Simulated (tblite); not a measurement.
Geometry relaxation, with input and output: CH12F4N4Si5

CH12F4N4Si5, SMILES C[Si@@]1(F)N[Si@H](F)N[Si](F)(F)N[Si@H]([SiH3])N1, computed with GFN2-xTB geometry optimisation, gas phase (tblite 0.8.0).

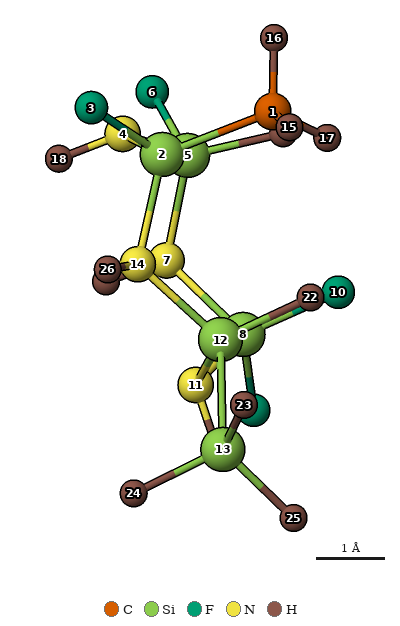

**Figure 1.** The structure as given in the input (ball-and-stick view, seen at an oblique angle; atoms are numbered from 1 in the order of the input).

Input:
```
{"job": {"xc": "GFN2-xTB", "basis": "xTB", "kind": "relax"}, "charge": 0, "multiplicity": 1}
C     -2.207800     0.297400    -1.411800
Si    -1.796000    -0.510400     0.159000
F     -3.143600    -0.575500     1.018400
N     -1.246400    -2.076200     0.127400
Si    -0.016900    -2.466100    -0.905500
F     -0.151400    -4.035700    -1.182000
N      1.404800    -2.255100    -0.079600
Si     2.193000    -0.841700    -0.439300
F      3.764900    -1.098400    -0.377600
F      1.795300    -0.202100    -1.835500
N      1.841700     0.165000     0.840400
Si     0.501700     1.161900     0.625100
Si     0.734200     3.236900     1.770100
N     -0.743600     0.232100     1.243400
H     -2.607000     1.319800    -1.243000
H     -3.001300    -0.253400    -1.927700
H     -1.370100     0.392600    -2.096900
H     -1.088700    -2.440800     1.069100
H     -0.125000    -1.759600    -2.199300
H      1.239600    -2.256600     0.925400
H      2.680100     0.729400     0.975000
H      0.289700     1.512400    -0.792000
H     -0.481400     4.055600     1.552300
H      0.908900     2.982100     3.215400
H      1.934000     3.950400     1.229300
H     -1.329900     0.758700     1.905500
```

The first line tells a small driver script what to run in tblite; the rest is the geometry in Å.

Hardware: 1 CPU thread, shared host.

Launched with:
```bash
OMP_NUM_THREADS=1 python <driver script> task.json out
```

The program's output:
```
step      E/eV     max force
  0   -1303.82091    3.553
  1   -1304.32963    1.574
  2   -1304.53809    0.940
  3   -1304.73456    0.897
  4   -1304.86079    0.947
  5   -1305.00484    0.823
  6   -1305.10934    0.629
  7   -1305.20222    0.474
  8   -1305.24833    0.353
  9   -1305.27960    0.332
 10   -1305.31454    0.496
 11   -1305.35887    0.566
 12   -1305.40094    0.444
 13   -1305.43202    0.317
 14   -1305.45592    0.341
 15   -1305.48171    0.343
 16   -1305.50991    0.407
 17   -1305.53534    0.430
 18   -1305.55062    0.480
 19   -1305.57372    0.342
 20   -1305.59993    0.321
 21   -1305.63305    0.389
 22   -1305.65638    0.357
 23   -1305.67198    0.259
 24   -1305.68419    0.275
 25   -1305.69753    0.255
 26   -1305.70942    0.296
 27   -1305.72066    0.225
 28   -1305.72795    0.242
 29   -1305.73438    0.218
 30   -1305.73997    0.193
 31   -1305.74583    0.155
 32   -1305.75128    0.149
 33   -1305.75604    0.204
 34   -1305.75896    0.136
 35   -1305.76126    0.099
 36   -1305.76289    0.088
 37   -1305.76485    0.092
 38   -1305.76669    0.079
 39   -1305.76823    0.081
 40   -1305.76934    0.077
 41   -1305.77029    0.063
 42   -1305.77130    0.071
 43   -1305.77237    0.085
 44   -1305.77331    0.075
 45   -1305.77413    0.056
 46   -1305.77500    0.056
 47   -1305.77599    0.075
 48   -1305.77690    0.073
 49   -1305.77757    0.041
 50   -1305.77812    0.044
 51   -1305.77880    0.058
 52   -1305.77968    0.076
 53   -1305.78054    0.062
 54   -1305.78112    0.045
 55   -1305.78153    0.042
 56   -1305.78210    0.073
 57   -1305.78307    0.102
 58   -1305.78417    0.090
 59   -1305.78495    0.042
 60   -1305.78536    0.037
 61   -1305.78536    0.037
 62   -1305.78554    0.034
 63   -1305.78630    0.035
 64   -1305.78643    0.028
 65   -1305.78667    0.032
 66   -1305.78685    0.043
 67   -1305.78714    0.050
 68   -1305.78740    0.037
 69   -1305.78759    0.026
 70   -1305.78770    0.021
 71   -1305.78782    0.024
 72   -1305.78798    0.032
 73   -1305.78818    0.038
 74   -1305.78838    0.027
 75   -1305.78856    0.026
 76   -1305.78874    0.031
 77   -1305.78895    0.030
 78   -1305.78918    0.031
 79   -1305.78940    0.028
 80   -1305.78958    0.029
 81   -1305.78974    0.029
 82   -1305.78993    0.033
 83   -1305.79016    0.030
 84   -1305.79044    0.035
 85   -1305.79073    0.039
 86   -1305.79105    0.045
 87   -1305.79140    0.050
 88   -1305.79179    0.046
 89   -1305.79217    0.048
 90   -1305.79253    0.041
 91   -1305.79287    0.045
 92   -1305.79325    0.049
 93   -1305.79370    0.057
 94   -1305.79421    0.047
 95   -1305.79469    0.048
 96   -1305.79512    0.042
 97   -1305.79558    0.054
 98   -1305.79612    0.060
 99   -1305.79679    0.054
100   -1305.79744    0.051
101   -1305.79798    0.046
102   -1305.79842    0.055
103   -1305.79886    0.074
104   -1305.79948    0.066
105   -1305.80061    0.067
106   -1305.80169    0.057
107   -1305.80257    0.059
108   -1305.80348    0.072
109   -1305.80459    0.086
110   -1305.80628    0.106
111   -1305.80811    0.127
112   -1305.81088    0.108
113   -1305.81244    0.085
114   -1305.81485    0.116
115   -1305.81710    0.171
116   -1305.82060    0.198
117   -1305.82413    0.135
118   -1305.82733    0.106
119   -1305.82861    0.106
120   -1305.83210    0.108
121   -1305.83474    0.105
122   -1305.83652    0.212
123   -1305.83905    0.109
124   -1305.84076    0.095
125   -1305.84241    0.076
126   -1305.84384    0.073
127   -1305.84491    0.071
128   -1305.84590    0.056
129   -1305.84685    0.051
130   -1305.84779    0.067
131   -1305.84868    0.070
132   -1305.84957    0.061
133   -1305.85048    0.052
134   -1305.85135    0.071
135   -1305.85209    0.053
136   -1305.85270    0.057
137   -1305.85340    0.059
138   -1305.85409    0.046
139   -1305.85463    0.042
140   -1305.85501    0.039
141   -1305.85542    0.043
142   -1305.85598    0.057
143   -1305.85664    0.067
144   -1305.85724    0.057
145   -1305.85766    0.042
146   -1305.85799    0.035
147   -1305.85836    0.050
148   -1305.85881    0.064
149   -1305.85924    0.055
150   -1305.85958    0.043
151   -1305.85988    0.036
152   -1305.86016    0.031
153   -1305.86040    0.031
154   -1305.86059    0.037
155   -1305.86075    0.031
156   -1305.86088    0.029
157   -1305.86099    0.031
158   -1305.86109    0.025
159   -1305.86117    0.023
160   -1305.86125    0.021
161   -1305.86130    0.017
162   -1305.86134    0.015
163   -1305.86137    0.018
164   -1305.86142    0.022
165   -1305.86149    0.028
166   -1305.86154    0.020
167   -1305.86157    0.010
168   -1305.86159    0.011
169   -1305.86161    0.014
170   -1305.86164    0.015
171   -1305.86167    0.012
172   -1305.86170    0.012
173   -1305.86173    0.013
174   -1305.86176    0.018
175   -1305.86178    0.014
176   -1305.86180    0.010
177   -1305.86182    0.012
178   -1305.86184    0.014
179   -1305.86187    0.018
180   -1305.86190    0.015
181   -1305.86193    0.010
182   -1305.86195    0.010
183   -1305.86197    0.012
184   -1305.86200    0.012
185   -1305.86203    0.014
186   -1305.86207    0.012
187   -1305.86210    0.014
188   -1305.86212    0.016
189   -1305.86214    0.011
190   -1305.86217    0.010
191   -1305.86220    0.012
192   -1305.86222    0.017
193   -1305.86224    0.016
194   -1305.86226    0.010
195   -1305.86228    0.010
196   -1305.86230    0.013
197   -1305.86232    0.014
198   -1305.86233    0.011
199   -1305.86235    0.008
200   -1305.86237    0.010
201   -1305.86238    0.012
202   -1305.86240    0.011
203   -1305.86242    0.009
204   -1305.86244    0.008
205   -1305.86245    0.008
206   -1305.86247    0.009
207   -1305.86248    0.009
208   -1305.86250    0.009
209   -1305.86251    0.009
210   -1305.86253    0.011
211   -1305.86255    0.010
212   -1305.86258    0.009
213   -1305.86259    0.009
214   -1305.86261    0.009
215   -1305.86262    0.009
216   -1305.86263    0.006
217   -1305.86264    0.006
218   -1305.86265    0.006
219   -1305.86265    0.005
220   -1305.86266    0.005
221   -1305.86266    0.004
```

Trajectory as extended XYZ (Å, eV, eV/Å), 8 of the 12 frames kept, from step=0 to step=221:
```
26
Properties=species:S:1:pos:R:3:forces:R:3 step=0 energy=-1303.82091
C    -2.2078    0.2974   -1.4118   -0.8740   1.1870  -1.6700
Si   -1.7960   -0.5104    0.1590   -1.2000   0.2350   0.5190
F    -3.1436   -0.5755    1.0184   -0.8640  -0.0180   0.4670
N    -1.2464   -2.0762    0.1274   -1.1350  -1.6790   1.3980
Si   -0.0169   -2.4661   -0.9055   -0.5980  -1.0970  -3.2670
F    -0.1514   -4.0357   -1.1820    0.0320  -0.4200  -0.1880
N     1.4048   -2.2551   -0.0796    1.1080  -1.0750   1.4210
Si    2.1930   -0.8417   -0.4393    1.3920  -0.0480  -0.6940
F     3.7649   -1.0984   -0.3776    0.2790   0.0710  -0.3770
F     1.7953   -0.2021   -1.8355    0.3630  -0.0290  -0.4850
N     1.8417    0.1650    0.8404    2.1390   1.1270   0.9030
Si    0.5017    1.1619    0.6251    0.1470   3.5500   0.0540
Si    0.7342    3.2369    1.7701    0.1550  -0.9370  -0.5230
N    -0.7436    0.2321    1.2434   -1.4200   0.9520   2.0600
H    -2.6070    1.3198   -1.2430    0.2580  -0.5830  -0.0670
H    -3.0013   -0.2534   -1.9277    0.2110   0.1120   0.0410
H    -1.3701    0.3926   -2.0969   -0.0880  -0.0340   0.0360
H    -1.0887   -2.4408    1.0691   -0.3600  -0.0330  -0.3860
H    -0.1250   -1.7596   -2.1993    0.0100  -0.4820   0.4780
H     1.2396   -2.2566    0.9254    0.2640  -0.4050  -0.2010
H     2.6801    0.7294    0.9750   -0.2970  -0.1060   0.4880
H     0.2897    1.5124   -0.7920   -0.0120  -0.0170  -0.0840
H    -0.4814    4.0556    1.5523    0.3280  -0.0700   0.1380
H     0.9089    2.9821    3.2154   -0.0190   0.2930  -0.2070
H     1.9340    3.9504    1.2293   -0.4610  -0.0980   0.3200
H    -1.3299    0.7587    1.9055    0.6430  -0.3960  -0.1730
26
Properties=species:S:1:pos:R:3:forces:R:3 step=40 energy=-1305.76934
C    -2.3966    0.2617   -1.4563   -0.0360   0.0310  -0.0340
Si   -1.9257   -0.4244    0.2325    0.0030   0.0150  -0.0470
F    -3.1984   -0.5591    1.2330    0.0020  -0.0050  -0.0370
N    -1.3786   -2.0564    0.0852    0.0000  -0.0430   0.0060
Si   -0.0715   -2.6349   -0.8658    0.0220  -0.0140  -0.0150
F    -0.1688   -4.2388   -0.7425    0.0190  -0.0210   0.0370
N     1.4825   -2.2419   -0.2263    0.0100  -0.0360   0.0360
Si    2.3479   -0.7794   -0.3973   -0.0140  -0.0120  -0.0140
F     3.8986   -1.0965   -0.1529    0.0040   0.0000   0.0070
F     2.2373   -0.3486   -1.9326   -0.0150   0.0280  -0.0050
N     1.9546    0.5672    0.5767    0.0450  -0.0050   0.0060
Si    0.5086    1.5485    0.5225    0.0210  -0.0330   0.0160
Si    0.7974    3.3879    1.8698    0.0090  -0.0190  -0.0060
N    -0.8650    0.6379    1.0759   -0.0450   0.0410   0.0470
H    -2.7851    1.2712   -1.3841   -0.0220   0.0320  -0.0060
H    -3.1537   -0.3556   -1.9291   -0.0260   0.0020   0.0000
H    -1.5361    0.2836   -2.1168    0.0000  -0.0060   0.0370
H    -1.9381   -2.7523    0.5509    0.0260  -0.0040   0.0010
H    -0.1444   -2.2726   -2.2650   -0.0180  -0.0200  -0.0020
H     1.8749   -2.9194    0.4083   -0.0020   0.0390  -0.0270
H     2.6212    0.7578    1.3071   -0.0340   0.0240  -0.0060
H     0.2393    1.7967   -0.8956    0.0180  -0.0250  -0.0370
H    -0.3560    4.2879    1.7957   -0.0210   0.0220   0.0140
H     0.9700    3.0924    3.3005    0.0120  -0.0050   0.0210
H     1.9610    4.1985    1.4960    0.0250   0.0070   0.0120
H    -0.9965    0.6111    2.0760    0.0180   0.0060  -0.0020
26
Properties=species:S:1:pos:R:3:forces:R:3 step=60 energy=-1305.78536
C    -2.4522    0.3018   -1.4849    0.0060   0.0050   0.0020
Si   -1.9301   -0.4057    0.1810   -0.0040  -0.0230   0.0070
F    -3.2106   -0.5803    1.1658   -0.0120   0.0340   0.0080
N    -1.3663   -2.0368    0.0596    0.0180  -0.0060  -0.0210
Si   -0.0487   -2.6790   -0.8336    0.0230  -0.0120  -0.0150
F    -0.1086   -4.2656   -0.5505   -0.0110  -0.0120   0.0120
N     1.5058   -2.2315   -0.2333    0.0060   0.0160   0.0150
Si    2.3470   -0.7540   -0.3945    0.0170   0.0080  -0.0020
F     3.9019   -1.0585   -0.1600    0.0160  -0.0120  -0.0150
F     2.2148   -0.2903   -1.9191   -0.0110  -0.0030  -0.0040
N     1.9521    0.5780    0.5965   -0.0200  -0.0060  -0.0030
Si    0.5064    1.5556    0.5094   -0.0250   0.0000  -0.0160
Si    0.8168    3.3722    1.8842    0.0010   0.0050   0.0080
N    -0.8927    0.6695    1.0419   -0.0110  -0.0130  -0.0050
H    -2.8333    1.3117   -1.3771   -0.0200   0.0040  -0.0140
H    -3.2293   -0.3059   -1.9380   -0.0120   0.0140   0.0080
H    -1.6173    0.3343   -2.1754    0.0240  -0.0090   0.0070
H    -1.9222   -2.7160    0.5538    0.0010  -0.0030   0.0110
H    -0.1483   -2.4629   -2.2617   -0.0020   0.0010  -0.0130
H     1.9575   -2.9300    0.3334    0.0200  -0.0030   0.0160
H     2.5887    0.7573    1.3547    0.0060  -0.0260  -0.0030
H     0.2709    1.7563   -0.9225    0.0010   0.0330  -0.0040
H    -0.3186    4.2984    1.8544   -0.0170   0.0000  -0.0010
H     1.0010    3.0293    3.3041    0.0030  -0.0030   0.0210
H     1.9932    4.1756    1.5343    0.0220   0.0030  -0.0070
H    -0.9990    0.5989    2.0429   -0.0180   0.0100   0.0090
26
Properties=species:S:1:pos:R:3:forces:R:3 step=100 energy=-1305.79744
C    -2.4049    0.2785   -1.5433    0.0020   0.0020  -0.0210
Si   -1.9109   -0.3991    0.1439   -0.0180  -0.0040  -0.0120
F    -3.2212   -0.5547    1.0941    0.0040  -0.0040   0.0110
N    -1.3238   -2.0265    0.0807   -0.0010  -0.0050  -0.0050
Si   -0.0227   -2.7351   -0.7918    0.0130  -0.0040   0.0080
F    -0.0845   -4.2996   -0.4034   -0.0090   0.0010   0.0200
N     1.5424   -2.2527   -0.2449   -0.0040   0.0260   0.0130
Si    2.2929   -0.7333   -0.4639    0.0000   0.0090  -0.0110
F     3.8787   -0.9606   -0.4039   -0.0490   0.0120  -0.0050
F     1.9667   -0.2682   -1.9582    0.0200   0.0010   0.0300
N     1.9132    0.5621    0.5812    0.0120   0.0000  -0.0080
Si    0.4946    1.5851    0.5233    0.0050   0.0160   0.0120
Si    0.8484    3.3448    1.9626    0.0070   0.0330   0.0360
N    -0.9374    0.7298    1.0155   -0.0100  -0.0140   0.0080
H    -2.7584    1.3009   -1.4572    0.0120   0.0100  -0.0090
H    -3.2008   -0.3073   -1.9916   -0.0020  -0.0350   0.0190
H    -1.5661    0.2719   -2.2297    0.0310   0.0010   0.0020
H    -1.8387   -2.6732    0.6584    0.0000   0.0150  -0.0090
H    -0.1402   -2.6189   -2.2310   -0.0100   0.0090   0.0260
H     2.0127   -2.8969    0.3696   -0.0090   0.0010  -0.0320
H     2.5131    0.6584    1.3838    0.0060  -0.0200  -0.0190
H     0.2947    1.8545   -0.9028   -0.0070   0.0150  -0.0020
H    -0.2773    4.2887    1.9715    0.0280  -0.0390   0.0080
H     1.0390    2.9500    3.3721   -0.0110   0.0140  -0.0410
H     2.0343    4.1471    1.6325   -0.0220  -0.0300   0.0040
H    -1.1649    0.7766    1.9977    0.0120  -0.0100  -0.0220
26
Properties=species:S:1:pos:R:3:forces:R:3 step=120 energy=-1305.83210
C    -2.1713    0.1113   -1.7598    0.0250   0.0110  -0.0110
Si   -1.8720   -0.3399    0.0408    0.0190  -0.0620   0.0840
F    -3.2504   -0.4241    0.9008   -0.0980   0.0400  -0.0190
N    -1.3128   -1.9714    0.2007    0.1000   0.0250   0.0210
Si   -0.0473   -2.8350   -0.5723    0.0000  -0.0440  -0.0620
F    -0.0056   -4.2586    0.1904    0.0380   0.0550  -0.0400
N     1.5303   -2.1777   -0.3174   -0.0930  -0.0330  -0.0220
Si    2.0612   -0.5900   -0.6573   -0.0570  -0.0150  -0.0340
F     3.6139   -0.6652   -1.0421    0.0200   0.0020   0.0080
F     1.3397   -0.1009   -1.9970    0.0400  -0.0300   0.0150
N     1.8166    0.6075    0.5287   -0.0280   0.0080  -0.1040
Si    0.4649    1.7178    0.5732    0.0240   0.0120   0.0360
Si    0.9402    3.2362    2.2280    0.0010  -0.0260  -0.0200
N    -1.0089    0.8692    0.9273    0.0120   0.0320  -0.0470
H    -2.4681    1.1478   -1.8686   -0.0100   0.0580   0.0170
H    -2.9524   -0.5024   -2.1960   -0.0010  -0.0390   0.0060
H    -1.2676   -0.0363   -2.3385    0.0350  -0.0030  -0.0250
H    -1.7866   -2.4984    0.9177   -0.0150   0.0160   0.0170
H    -0.3207   -3.0873   -1.9795    0.0380  -0.0020   0.0830
H     2.2159   -2.7976    0.0769   -0.0070  -0.0550  -0.0010
H     2.3406    0.4945    1.3784    0.0620  -0.0060   0.0310
H     0.3565    2.1975   -0.8059   -0.0330   0.0210  -0.0340
H    -0.1384    4.2141    2.3839   -0.0200   0.0420   0.0200
H     1.1427    2.6613    3.5673   -0.0020  -0.0090   0.0210
H     2.1618    3.9973    1.9504    0.0050   0.0300   0.0200
H    -1.4035    1.0529    1.8355   -0.0580  -0.0290   0.0400
26
Properties=species:S:1:pos:R:3:forces:R:3 step=160 energy=-1305.86125
C    -2.0397    0.0735   -1.7846    0.0030   0.0050   0.0030
Si   -1.8704   -0.3190    0.0463    0.0010   0.0050   0.0030
F    -3.3210   -0.3554    0.7844    0.0060   0.0020  -0.0070
N    -1.2959   -1.9303    0.3125   -0.0050   0.0000   0.0080
Si   -0.1014   -2.8565   -0.4963    0.0030  -0.0010   0.0010
F     0.0181   -4.2276    0.3458    0.0040   0.0020   0.0000
N     1.4772   -2.1694   -0.3848    0.0110  -0.0090   0.0040
Si    2.0035   -0.5818   -0.7380    0.0100  -0.0070  -0.0160
F     3.5700   -0.6870   -1.0648   -0.0060   0.0030   0.0020
F     1.3421   -0.1059   -2.1128   -0.0020  -0.0010   0.0060
N     1.7719    0.6474    0.4195    0.0050   0.0010  -0.0090
Si    0.4272    1.7590    0.5685   -0.0160  -0.0050   0.0130
Si    0.9246    3.1913    2.2976   -0.0050   0.0040   0.0100
N    -1.0465    0.9130    0.9360   -0.0100  -0.0040   0.0080
H    -2.3752    1.0941   -1.9380   -0.0070  -0.0040   0.0000
H    -2.7549   -0.5887   -2.2626    0.0040   0.0000   0.0050
H    -1.0887   -0.0426   -2.2901    0.0000   0.0040  -0.0020
H    -1.7536   -2.4136    1.0694   -0.0020   0.0040   0.0040
H    -0.4620   -3.2273   -1.8535   -0.0040   0.0080  -0.0010
H     2.2061   -2.8207   -0.1447   -0.0070   0.0030   0.0020
H     2.4130    0.6100    1.1947   -0.0040   0.0020   0.0040
H     0.2451    2.2999   -0.7843    0.0100   0.0050  -0.0030
H    -0.1377    4.1793    2.5162    0.0010  -0.0040  -0.0050
H     1.1168    2.5424    3.6063    0.0000  -0.0060  -0.0090
H     2.1531    3.9619    2.0741   -0.0010  -0.0020  -0.0010
H    -1.4429    1.0768    1.8488    0.0110  -0.0030  -0.0180
26
Properties=species:S:1:pos:R:3:forces:R:3 step=180 energy=-1305.86190
C    -2.0367    0.0737   -1.7867    0.0020   0.0020  -0.0050
Si   -1.8701   -0.3190    0.0440    0.0030   0.0040  -0.0030
F    -3.3245   -0.3502    0.7739   -0.0010  -0.0010   0.0050
N    -1.2916   -1.9261    0.3259   -0.0060   0.0000  -0.0020
Si   -0.1008   -2.8529   -0.4882   -0.0060  -0.0070   0.0030
F     0.0230   -4.2248    0.3522    0.0000   0.0060  -0.0050
N     1.4804   -2.1706   -0.3852   -0.0020  -0.0030   0.0050
Si    2.0037   -0.5839   -0.7455    0.0040   0.0000  -0.0090
F     3.5687   -0.6844   -1.0779    0.0060  -0.0030  -0.0020
F     1.3346   -0.1147   -2.1184   -0.0020   0.0030  -0.0050
N     1.7735    0.6487    0.4087   -0.0040  -0.0010   0.0000
Si    0.4280    1.7586    0.5618   -0.0060   0.0090   0.0110
Si    0.9209    3.1804    2.3000    0.0020   0.0010   0.0010
N    -1.0466    0.9154    0.9296   -0.0020   0.0030   0.0040
H    -2.3930    1.0879   -1.9364   -0.0080  -0.0040  -0.0020
H    -2.7360   -0.6004   -2.2714    0.0010  -0.0030   0.0050
H    -1.0819   -0.0192   -2.2893    0.0010  -0.0010   0.0020
H    -1.7400   -2.4007    1.0938    0.0020   0.0030  -0.0030
H    -0.4736   -3.2139   -1.8445    0.0050  -0.0010   0.0010
H     2.2072   -2.8181   -0.1303    0.0020  -0.0050   0.0010
H     2.4090    0.6063    1.1882    0.0030   0.0020   0.0050
H     0.2516    2.3081   -0.7880    0.0020  -0.0010  -0.0080
H    -0.1424    4.1659    2.5228   -0.0020   0.0000  -0.0010
H     1.1101    2.5189    3.6024    0.0010  -0.0010   0.0010
H     2.1496    3.9525    2.0837    0.0000   0.0000   0.0030
H    -1.4443    1.0852    1.8403    0.0010  -0.0010  -0.0050
26
Properties=species:S:1:pos:R:3:forces:R:3 step=221 energy=-1305.86266
C    -2.0479    0.0594   -1.7970   -0.0010   0.0010  -0.0010
Si   -1.8678   -0.3097    0.0376   -0.0010   0.0030  -0.0020
F    -3.3173   -0.3329    0.7782   -0.0010  -0.0010  -0.0010
N    -1.2918   -1.9161    0.3275    0.0000   0.0020   0.0010
Si   -0.1035   -2.8494   -0.4826    0.0000   0.0010   0.0010
F     0.0170   -4.2186    0.3621    0.0000   0.0000   0.0000
N     1.4793   -2.1701   -0.3815    0.0010   0.0020   0.0010
Si    2.0030   -0.5852   -0.7498    0.0010   0.0010  -0.0010
F     3.5663   -0.6893   -1.0902    0.0000   0.0010   0.0010
F     1.3276   -0.1177   -2.1204    0.0000  -0.0010   0.0010
N     1.7783    0.6503    0.4029   -0.0010  -0.0020   0.0010
Si    0.4390    1.7681    0.5569    0.0000  -0.0010   0.0000
Si    0.9270    3.1676    2.3154    0.0010  -0.0010   0.0000
N    -1.0422    0.9310    0.9128    0.0000   0.0000   0.0000
H    -2.4847    1.0400   -1.9578    0.0010  -0.0020   0.0020
H    -2.6859   -0.6731   -2.2815    0.0020   0.0010   0.0020
H    -1.0842    0.0400   -2.2909   -0.0010   0.0000   0.0030
H    -1.7294   -2.3800    1.1080    0.0000   0.0000   0.0000
H    -0.4759   -3.2136   -1.8379    0.0010   0.0000  -0.0010
H     2.2049   -2.8171   -0.1216    0.0000   0.0000  -0.0020
H     2.4172    0.6096    1.1799    0.0000  -0.0020   0.0000
H     0.2763    2.3287   -0.7908   -0.0010  -0.0010   0.0010
H    -0.1397    4.1477    2.5471    0.0010   0.0000  -0.0010
H     1.1123    2.4885    3.6094    0.0000  -0.0010  -0.0010
H     2.1556    3.9444    2.1167    0.0000   0.0000  -0.0020
H    -1.4544    1.1200    1.8131   -0.0010   0.0000  -0.0010
```

Summary:

```csv
quantity,value
outcome,converged
total energy,−1305.8627 eV
wall time,4.6 s
peak memory,0.22 GiB
```

Hardware used: one thread of Arm Neoverse V1. The machine was shared with other jobs.
